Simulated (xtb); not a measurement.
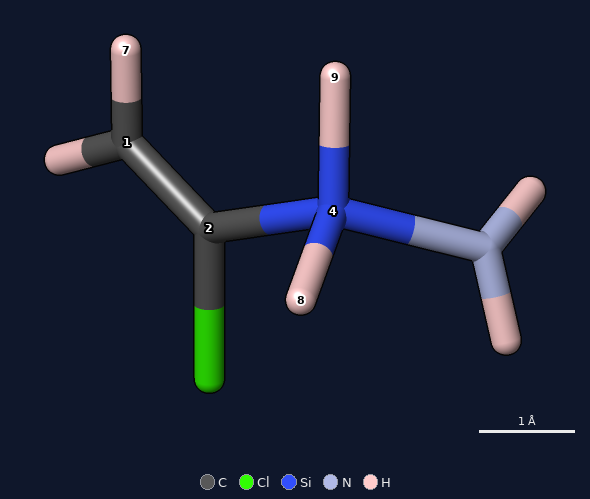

*The structure as given in the input (stick view, seen at a tilt; atoms are numbered from 1 in the order of the input).*

## Geometry relaxation, with input and output: C₂H₆ClNSi (part 1 of 4)

The run: geometry relaxation of C₂H₆ClNSi. Method and program: GFN-FF (xtb 6.7.1).

The geometry comes from this level: GFN2-xTB.

### The program's output
```
* xtb version 6.7.1
   ID    Z sym.   atoms
    1    6 C      1, 2
    2   17 Cl     3
    3   14 Si     4
    4    7 N      5
    5    1 H      6-11

           -------------------------------------------------
          |                Calculation Setup                |
           -------------------------------------------------

          program call               : xtb --ohess --gfnff --wbo --uhf 0 --input input.inp -- coord
          coordinate file            : coord
          omp threads                :                     1

          ==================== Thresholds ====================
          CN  :   150.00000
          rep :   500.00000
          disp:  2500.00000
          HB1 :   250.00000
          HB2 :   450.00000

          Pauling EN used:
          Z : 1  EN :  2.20
          Z : 6  EN :  2.55
          Z : 7  EN :  3.04
          Z :14  EN :  1.90
          Z :17  EN :  3.16
          electric field strengths (au): 0.000

           -------------------------------------------------
          |           Force Field Initialization            |
           -------------------------------------------------

          distances ...
          ----------------------------------------
          generating topology and atomic info file ...
          pair mat ...
          computing topology distances matrix with Floyd-Warshall algo ...
          making topology EEQ charges ...
          #fragments for EEQ constrain: 1
          ----------------------------------------
          generating topology and atomic info file ...
          pair mat ...
          computing topology distances matrix with Floyd-Warshall algo ...
          making topology EEQ charges ...
          #fragments for EEQ constrain: 1
          rings ...
          # BATM   52
          # H in HB   6

  atom   neighbors  erfCN metchar sp-hybrid imet pi  qest     coordinates
    1  C       3    2.85   0.00         2    0    1  -0.052    3.875866    0.114593    0.714071
    2  C       3    2.77   0.00         2    0    1   0.003    1.544681    0.988724    0.514006
    3  Cl      1    1.12   0.00         0    0    1  -0.157    1.107833    4.206228   -0.058638
    4  Si      4    3.52   0.06         3    0    0   0.162   -1.542262   -0.855158    0.753642
    5  N       3    2.79   0.00         3    0    0  -0.335   -3.521448   -0.470976   -1.794560
    6  H       1    0.97   0.00         0    0    0   0.049    5.534932    1.286469    0.551384
    7  H       1    0.97   0.00         0    0    0   0.049    4.178355   -1.864725    1.069453
    8  H       1    0.96   0.01         0    0    0   0.006   -2.919136    0.106524    2.942360
    9  H       1    0.96   0.01         0    0    0   0.006   -0.885620   -3.534487    0.843309
   10  H       1    0.98   0.00         0    0    0   0.135   -4.357916    1.220782   -2.054227
   11  H       1    0.98   0.00         0    0    0   0.135   -3.015304   -1.197954   -3.480800

          #atoms :   11
          #bonds :   10
          #angl  :   15
          #tors  :   19
          #nmol  :   1
          #optfrag :   1
           -------------------------------------------------
          |                   G F N - F F                   |
          |          A general generic force-field          |
          |                  Version 1.0.3                  |
           -------------------------------------------------
          Number of HB bonds (bound hydrogen)     264
          Number of HB bonds (unbound hydrogen)   96
          Number of XB bonds                      0

 E+G (total)                   0 d,  0 h,  0 min,  0.000 sec
 distance/D3 list               ...        0 min,  0.000 sec (  0.737%)
 non bonded repulsion           ...        0 min,  0.000 sec (  9.385%)
 dCN                            ...        0 min,  0.000 sec (  5.378%)
 EEQ energy and q               ...        0 min,  0.000 sec (  6.167%)
 D3                             ...        0 min,  0.000 sec (  9.311%)
 EEQ gradient                   ...        0 min,  0.000 sec (  3.248%)
 bonds                          ...        0 min,  0.000 sec (  7.024%)
 bend and torsion               ...        0 min,  0.000 sec ( 11.055%)
 bonded ATM                     ...        0 min,  0.000 sec (  5.467%)
 HB/XB (incl list setup)        ...        0 min,  0.000 sec ( 36.395%)

         :::::::::::::::::::::::::::::::::::::::::::::::::::::
         ::                     SUMMARY                     ::
         :::::::::::::::::::::::::::::::::::::::::::::::::::::
         :: total energy              -1.482252491522 Eh    ::
         :: gradient norm              0.048261020517 Eh/a0 ::
         ::.................................................::
         :: bond energy               -1.537004125464 Eh    ::
         :: angle energy               0.019435945176 Eh    ::
         :: torsion energy             0.000823058106 Eh    ::
         :: repulsion energy           0.071825994977 Eh    ::
         :: electrostat energy        -0.030991296931 Eh    ::
         :: dispersion energy         -0.005783374511 Eh    ::
         :: HB energy                 -0.000002454073 Eh    ::
         :: XB energy                  0.000000000000 Eh    ::
         :: bonded atm energy         -0.000556238801 Eh    ::
         :: external energy            0.000000000000 Eh    ::
         :: add. restraining           0.000000000000 Eh    ::
         :: total charge              -0.000000000000 e     ::
         :::::::::::::::::::::::::::::::::::::::::::::::::::::

      -----------------------------------------------------------
     |                   =====================                   |
     |                        A N C O P T                        |
     |                   =====================                   |
     |               Approximate Normal Coordinate               |
     |                Rational Function Optimizer                |
      -----------------------------------------------------------
      -----------------------------------------------------------
     |                   =====================                   |
     |                        A N C O P T                        |
     |                   =====================                   |
     |               Approximate Normal Coordinate               |
     |                Rational Function Optimizer                |
      -----------------------------------------------------------

          ...................................................
          :                      SETUP                      :
          :.................................................:
          :   optimization level            normal          :
          :   max. optcycles                    50          :
          :   ANC micro-cycles                  20          :
          :   degrees of freedom                27          :
          :.................................................:
          :   RF solver                   davidson          :
          :   write xtbopt.log                true          :
          :   linear?                        false          :
          :   energy convergence         0.5000000E-05 Eh   :
          :   grad. convergence          0.1000000E-02 Eh/α :
          :   maxmium RF displ.          1.0000000          :
          :   Hlow (freq-cutoff)         0.1000000E-01      :
          :   Hmax (freq-cutoff)         5.0000000          :
          :   S6 in model hess.         20.0000000          :
          ...................................................

generating ANC from exact Hessian ...
Using Lindh-Hessian
 Shifting diagonal of input Hessian by    9.2238148300947571E-003
 Lowest  eigenvalues of input Hessian
    0.000000    0.000000    0.000000    0.000000    0.000000    0.000000
    0.010000    0.011820    0.014980    0.016753    0.023600    0.024663
    0.027772    0.030870    0.035852    0.042259    0.046517    0.065434
 Highest eigenvalues
    0.742146    1.059180    1.386740    1.405463    1.573027    1.864988

........................................................................
.............................. CYCLE    1 ..............................
........................................................................
 * total energy  :    -1.4822525 Eh     change        0.0000000E+00 Eh
   gradient norm :     0.0482610 Eh/α   predicted     0.0000000E+00 (   0.00%)
   displ. norm   :     0.2173775 α      lambda       -0.4116254E-02
   maximum displ.:     0.1148322 α      in ANC's #9, #8, #6, ...

........................................................................
.............................. CYCLE    2 ..............................
........................................................................
 * total energy  :    -1.4853758 Eh     change       -0.3123334E-02 Eh
   gradient norm :     0.0280387 Eh/α   predicted    -0.2155383E-02 ( -30.99%)
   displ. norm   :     0.3066652 α      lambda       -0.3214013E-02
   maximum displ.:     0.1293322 α      in ANC's #2, #9, #6, ...

........................................................................
.............................. CYCLE    3 ..............................
........................................................................
 * total energy  :    -1.4871197 Eh     change       -0.1743859E-02 Eh
   gradient norm :     0.0139660 Eh/α   predicted    -0.1758135E-02 (   0.82%)
   displ. norm   :     0.1490855 α      lambda       -0.7512035E-03
   maximum displ.:     0.0823407 α      in ANC's #6, #9, #5, ...

........................................................................
.............................. CYCLE    4 ..............................
........................................................................
 * total energy  :    -1.4875263 Eh     change       -0.4066329E-03 Eh
   gradient norm :     0.0112477 Eh/α   predicted    -0.3839505E-03 (  -5.58%)
   displ. norm   :     0.1100969 α      lambda       -0.3980336E-03
   maximum displ.:     0.0566463 α      in ANC's #6, #2, #4, ...

........................................................................
.............................. CYCLE    5 ..............................
........................................................................
 * total energy  :    -1.4878046 Eh     change       -0.2782513E-03 Eh
   gradient norm :     0.0078266 Eh/α   predicted    -0.2014278E-03 ( -27.61%)
   displ. norm   :     0.0937087 α      lambda       -0.2387027E-03
   maximum displ.:     0.0499076 α      in ANC's #2, #6, #4, ...

........................................................................
.............................. CYCLE    6 ..............................
........................................................................
 * total energy  :    -1.4879655 Eh     change       -0.1609036E-03 Eh
   gradient norm :     0.0042917 Eh/α   predicted    -0.1203991E-03 ( -25.17%)
   displ. norm   :     0.0938723 α      lambda       -0.1210364E-03
   maximum displ.:     0.0569544 α      in ANC's #2, #3, #13, ...

........................................................................
.............................. CYCLE    7 ..............................
........................................................................
 * total energy  :    -1.4880510 Eh     change       -0.8549817E-04 Eh
   gradient norm :     0.0031518 Eh/α   predicted    -0.6105129E-04 ( -28.59%)
   displ. norm   :     0.0908669 α      lambda       -0.8583376E-04
   maximum displ.:     0.0522660 α      in ANC's #2, #1, #3, ...

........................................................................
.............................. CYCLE    8 ..............................
........................................................................
 * total energy  :    -1.4881045 Eh     change       -0.5348414E-04 Eh
   gradient norm :     0.0017282 Eh/α   predicted    -0.4327163E-04 ( -19.09%)
   displ. norm   :     0.0944343 α      lambda       -0.2672228E-04
   maximum displ.:     0.0565567 α      in ANC's #2, #3, #1, ...

........................................................................
.............................. CYCLE    9 ..............................
........................................................................
 * total energy  :    -1.4881215 Eh     change       -0.1703745E-04 Eh
   gradient norm :     0.0017473 Eh/α   predicted    -0.1341627E-04 ( -21.25%)
   displ. norm   :     0.0372316 α      lambda       -0.1257139E-04
   maximum displ.:     0.0212293 α      in ANC's #1, #4, #6, ...

........................................................................
.............................. CYCLE   10 ..............................
........................................................................
 * total energy  :    -1.4881296 Eh     change       -0.8069014E-05 Eh
   gradient norm :     0.0014454 Eh/α   predicted    -0.6288851E-05 ( -22.06%)
   displ. norm   :     0.0235893 α      lambda       -0.6484426E-05
   maximum displ.:     0.0185215 α      in ANC's #1, #8, #9, ...

........................................................................
.............................. CYCLE   11 ..............................
........................................................................
 * total energy  :    -1.4881361 Eh     change       -0.6554764E-05 Eh
   gradient norm :     0.0004824 Eh/α   predicted    -0.3242861E-05 ( -50.53%)
   displ. norm   :     0.0377358 α      lambda       -0.4079791E-05
   maximum displ.:     0.0332272 α      in ANC's #1, #2, #3, ...
```

The xtb run behind this (11 atoms in its input) needed 0.02 s of wall time on one thread of AMD EPYC 9R45 (Zen 5). The command was `xtb --ohess --gfnff --wbo --uhf 0 --input input.inp -- coord > coord.out 2> xtb.err`. The host was shared with other jobs, which can slow a run.
